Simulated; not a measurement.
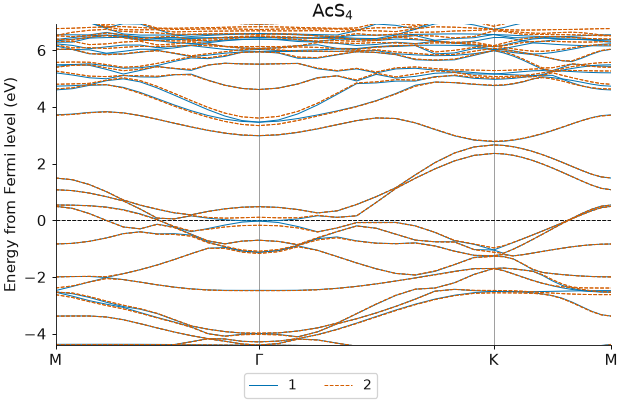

Band structures of a (001) slab cut from AcS₂ (P-3m1), of composition AcS₄ (not the bulk's), ended by S planes, 5 atoms in the cell, by two methods on the same cell. Each is counted from its own Fermi level.

**Which curve is which? The methods: PBE+D3(BJ), PBE+D3(BJ)+SOC.**

1 is PBE+D3(BJ); 2 is PBE+D3(BJ)+SOC. PBE+D3(BJ) gives a metal and PBE+D3(BJ)+SOC gives a metal. Spin-orbit coupling splits levels that are degenerate without it.

Settings. PBE+D3(BJ): DFT PBE+D3(BJ), scalar-relativistic, plane waves, PAW, no spin polarisation, 9×9×1 k mesh, 600 eV cutoff. PBE+D3(BJ)+SOC: DFT PBE+D3(BJ), spin-orbit coupling, plane waves, PAW, 9×9×1 k mesh, 600 eV cutoff.

Cost: of two timed runs behind this (inputs of 5 atoms), the shorter took 93 s of wall time and the longer 11 min, on 2 threads of Arm Neoverse V2. The hosts were shared, so the times are rough. The program was a development build.
